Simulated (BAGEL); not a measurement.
**singlet C2H6BFN+: a chain of runs**

We compute a single-point energy (singlet C2H6BFN+, HF/cc-pVDZ), then a single-point energy (doublet C2H6BFN, NEVPT2(3,3)/cc-pVDZ) of C2H6BFN. 

Program for the calculation: BAGEL 1.2.2.

2 further runs of the same task are left out: 2 set aside as unsound or not needed.

## (1) The molecule

C2H6BFN+ has 11 atoms, charge +1, and is taken as a singlet. As SMILES of the parent species, `[CH2]N(C)BF`. One bond was lengthened or shortened from a relaxed shape. That shape belongs to the parent species and isn't relaxed for this state.

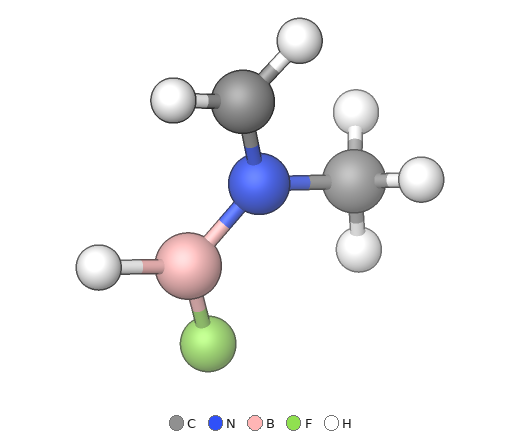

The structure, seen from a chosen angle (carbon grey, nitrogen blue, boron pink, fluorine green, hydrogen white).

## (2) The energy at HF/cc-pVDZ (density fitting with svp-jkfit) (run 1)

calc.json

```json
{ "bagel": [

{
  "title": "molecule",
  "basis": "cc-pvdz.json",
  "df_basis": "svp-jkfit",
  "angstrom": true,
  "geometry": [
    { "atom": "C", "xyz": [       0.572074,       0.015164,       1.259618 ] },
    { "atom": "N", "xyz": [       0.001374,       0.002864,       0.008418 ] },
    { "atom": "C", "xyz": [      -1.047026,       0.980764,      -0.227882 ] },
    { "atom": "B", "xyz": [       0.405774,      -0.904436,      -0.991282 ] },
    { "atom": "F", "xyz": [      -0.184826,      -0.869636,      -2.190582 ] },
    { "atom": "H", "xyz": [       1.354574,      -0.693236,       1.479618 ] },
    { "atom": "H", "xyz": [       0.223974,       0.730164,       1.988618 ] },
    { "atom": "H", "xyz": [      -1.424626,       0.879664,      -1.242782 ] },
    { "atom": "H", "xyz": [      -1.871526,       0.829864,       0.474018 ] },
    { "atom": "H", "xyz": [      -0.658126,       1.993664,      -0.093382 ] },
    { "atom": "H", "xyz": [       1.398600,      -1.823200,      -0.753800 ] }
  ]
},

{ "title": "hf", "charge": 1 },

{ "title": "print", "file": "orbitals.molden", "orbitals": true }

]}
```

The basis set cc-pVDZ is read from a file made from the Basis Set Exchange's data (not shown).

Run with:

```console
$ BAGEL_NUM_THREADS=1 BAGEL calc.json > calc.out
```

Log:

```text
* using 1 threads per process

  ===============================================================
  ===============================================================

  *** Geometry ***

  { "atom" : "C", "xyz" : [      1.081063,      0.028656,      2.380333 ] },
  { "atom" : "N", "xyz" : [      0.002596,      0.005412,      0.015908 ] },
  { "atom" : "C", "xyz" : [     -1.978592,      1.853375,     -0.430635 ] },
  { "atom" : "B", "xyz" : [      0.766802,     -1.709136,     -1.873251 ] },
  { "atom" : "F", "xyz" : [     -0.349271,     -1.643374,     -4.139600 ] },
  { "atom" : "H", "xyz" : [      2.559774,     -1.310026,      2.796073 ] },
  { "atom" : "H", "xyz" : [      0.423250,      1.379810,      3.757943 ] },
  { "atom" : "H", "xyz" : [     -2.692153,      1.662324,     -2.348518 ] },
  { "atom" : "H", "xyz" : [     -3.536672,      1.568216,      0.895764 ] },
  { "atom" : "H", "xyz" : [     -1.243678,      3.767479,     -0.176466 ] },
  { "atom" : "H", "xyz" : [      2.642971,     -3.445349,     -1.424476 ] },

  Number of auxiliary basis functions:      487

  Since a DF basis is specified, we compute 2- and 3-index integrals:
    o Being stored without compression. Storage requirement is 0.039 GB

  Number of basis functions:      100
  Number of electrons      :       39

    * METHOD: MOLECULE                             0.25

  *** RHF ***

  === Nuclear Repulsion ===
   165.8008318318

      * DIIS with orbital gradients will be used.

  === RHF iteration (cc-pvdz.json) ===
      0       -257.40281725          0.01347119           0.06
      1       -257.55297376          0.00793322           0.07
      2       -257.60572089          0.00159995           0.09
      3       -257.60854591          0.00025465           0.10
      4       -257.60860234          0.00010675           0.09
      5       -257.60861254          0.00003096           0.09
      6       -257.60861402          0.00001694           0.13
      7       -257.60861448          0.00000559           0.07
      8       -257.60861456          0.00000183           0.07
      9       -257.60861456          0.00000071           0.07
     10       -257.60861456          0.00000033           0.07
     11       -257.60861456          0.00000011           0.07
     12       -257.60861456          0.00000003           0.07
     13       -257.60861456          0.00000001           0.06
     14       -257.60861456          0.00000000           0.07
    * SCF iteration converged.

    * Permanent dipole moment:
           (   -0.517129,    -0.630093,    -2.412452) a.u.

    * METHOD: HF                                   1.34

    * METHOD: PRINT                                0.02

  ===============================================================
```

Wall time 1.9 s (1 thread of Arm Neoverse V2, shared host); peak memory 0.14 GiB.

## (3) Doublet neutral C2H6BFN: the energy at NEVPT2(3,3)/cc-pVDZ (density fitting with svp-jkfit) (run 2)

input.json

```json
{ "bagel": [

{
  "title": "molecule",
  "basis": "cc-pvdz.json",
  "df_basis": "svp-jkfit",
  "angstrom": "true",
  "geometry": [
    { "atom": "C", "xyz": [       0.572074,       0.015164,       1.259618 ] },
    { "atom": "N", "xyz": [       0.001374,       0.002864,       0.008418 ] },
    { "atom": "C", "xyz": [      -1.047026,       0.980764,      -0.227882 ] },
    { "atom": "B", "xyz": [       0.405774,      -0.904436,      -0.991282 ] },
    { "atom": "F", "xyz": [      -0.184826,      -0.869636,      -2.190582 ] },
    { "atom": "H", "xyz": [       1.354574,      -0.693236,       1.479618 ] },
    { "atom": "H", "xyz": [       0.223974,       0.730164,       1.988618 ] },
    { "atom": "H", "xyz": [      -1.424626,       0.879664,      -1.242782 ] },
    { "atom": "H", "xyz": [      -1.871526,       0.829864,       0.474018 ] },
    { "atom": "H", "xyz": [      -0.658126,       1.993664,      -0.093382 ] },
    { "atom": "H", "xyz": [       1.398600,      -1.823200,      -0.753800 ] }
  ]
},

{
  "title": "hf",
  "charge": 1
},

{
  "title": "casscf",
  "nstate": 1,
  "nact": 3,
  "nclosed": 18,
  "nspin": 1,
  "active": [19, 20, 25],
  "maxiter": 200,
  "natocc": "true"
},

{
  "title": "nevpt2",
  "nstate": 1,
  "nact": 3,
  "nclosed": 18,
  "nspin": 1,
  "active": [19, 20, 25],
  "maxiter": 200,
  "natocc": "true",
  "ncore": 5
},

{
  "title": "print",
  "file": "orbitals.molden",
  "orbitals": "true"
}

]}
```

The basis set cc-pVDZ is read from a file made from the Basis Set Exchange's data (not shown).

Run with:

```console
$ BAGEL_NUM_THREADS=1 BAGEL input.json > input.out
```

Log:

```text
* using 1 threads per process

  ===============================================================
  ===============================================================

  *** Geometry ***

  { "atom" : "C", "xyz" : [      1.081063,      0.028656,      2.380333 ] },
  { "atom" : "N", "xyz" : [      0.002596,      0.005412,      0.015908 ] },
  { "atom" : "C", "xyz" : [     -1.978592,      1.853375,     -0.430635 ] },
  { "atom" : "B", "xyz" : [      0.766802,     -1.709136,     -1.873251 ] },
  { "atom" : "F", "xyz" : [     -0.349271,     -1.643374,     -4.139600 ] },
  { "atom" : "H", "xyz" : [      2.559774,     -1.310026,      2.796073 ] },
  { "atom" : "H", "xyz" : [      0.423250,      1.379810,      3.757943 ] },
  { "atom" : "H", "xyz" : [     -2.692153,      1.662324,     -2.348518 ] },
  { "atom" : "H", "xyz" : [     -3.536672,      1.568216,      0.895764 ] },
  { "atom" : "H", "xyz" : [     -1.243678,      3.767479,     -0.176466 ] },
  { "atom" : "H", "xyz" : [      2.642971,     -3.445349,     -1.424476 ] },

  Number of auxiliary basis functions:      487

  Since a DF basis is specified, we compute 2- and 3-index integrals:
    o Being stored without compression. Storage requirement is 0.039 GB

  Number of basis functions:      100
  Number of electrons      :       39

    * METHOD: MOLECULE                             0.27

  *** RHF ***

  === Nuclear Repulsion ===
   165.8008318318

      * DIIS with orbital gradients will be used.

  === RHF iteration (cc-pvdz.json) ===
      0       -257.40281725          0.01347119           0.09
      1       -257.55297376          0.00793322           0.09
      2       -257.60572089          0.00159995           0.08
      3       -257.60854591          0.00025465           0.06
      4       -257.60860234          0.00010675           0.06
      5       -257.60861254          0.00003096           0.06
      6       -257.60861402          0.00001694           0.09
      7       -257.60861448          0.00000559           0.06
      8       -257.60861456          0.00000183           0.06
      9       -257.60861456          0.00000071           0.06
     10       -257.60861456          0.00000033           0.06
     11       -257.60861456          0.00000011           0.06
     12       -257.60861456          0.00000003           0.06
     13       -257.60861456          0.00000001           0.06
     14       -257.60861456          0.00000000           0.06
    * SCF iteration converged.

    * Permanent dipole moment:
           (   -0.517129,    -0.630093,    -2.412452) a.u.

    * METHOD: HF                                   1.25

  ---------------------------
      CASSCF calculation
  ---------------------------

    ==== Active orbitals : =====
         Orbital 19
         Orbital 20
         Orbital 25
    ============================

    * nstate   :      1
    * nclosed  :     18
    * nact     :      3
    * nvirt    :     79
  === CASSCF iteration (cc-pvdz.json) ===

    * Using the second-order algorithm

      0  0      -257.80036034     1.60e-02      0.03

      1  0      -257.84836072     1.11e-03      0.41

      2  0      -257.86291959     7.95e-04      0.35

      3  0      -257.86404858     1.27e-04      0.38

      4  0      -257.86406882     2.44e-05      0.39

      5  0      -257.86406919     4.92e-06      0.39

      6  0      -257.86406920     1.01e-06      0.40

      7  0      -257.86406920     2.05e-07      0.40

      8  0      -257.86406920     4.13e-08      0.37

      9  0      -257.86406920     8.27e-09      0.32

    * Second-order optimization converged. *

     guess   0:   closed 1..                  open .1.

  === FCI iteration ===

      0  0      -257.84654821     5.02e-02      0.00
      1  0      -257.86406842     2.43e-04      0.00
      2  0      -257.86406917     4.54e-05      0.00
      3  0      -257.86406920     7.12e-08      0.00
      4  0      -257.86406920     3.39e-09      0.00
      5  0 *    -257.86406920     3.42e-11      0.00

     * ci vector, state   0, <S^2> = 0.7500
       2a.    -0.9933075369
       .a2    -0.1154555697

    * METHOD: CASSCF                               3.59

    * freezing 5 orbitals

  === DF-NEVPT2 calculation ===

    * 3-index integral transformation done
    * assembly done

      NEVPT2 correlation energy:   -0.6867877224      0.33

          (+0)     -0.5902559718
          (+0)'    -0.0133841815
          (+1)     -0.0221208682
          (+1)'    -0.0001807296
          (+2)     -0.0001470539
          (-1)     -0.0500587447
          (-1)'    -0.0003760725
          (-2)     -0.0102641002

      NEVPT2 total energy:       -258.5508569271

    * METHOD: NEVPT2                               0.48

    * METHOD: PRINT                                0.02

  ===============================================================
```

Wall time 6 s (1 thread of Arm Neoverse V2, shared host); peak memory 0.14 GiB.

## (4) Summary of results

| quantity | value |
| --- | --- |
| run 1, HF/cc-pVDZ: total energy | -257.60861 Eh |
| run 1, HF/cc-pVDZ: HOMO energy | -18.60 eV |
| run 1, HF/cc-pVDZ: LUMO energy | -5.14 eV |
| run 1, HF/cc-pVDZ: HOMO–LUMO gap | 13.46 eV |
| doublet neutral C2H6BFN: total energy | -258.55086 Eh |
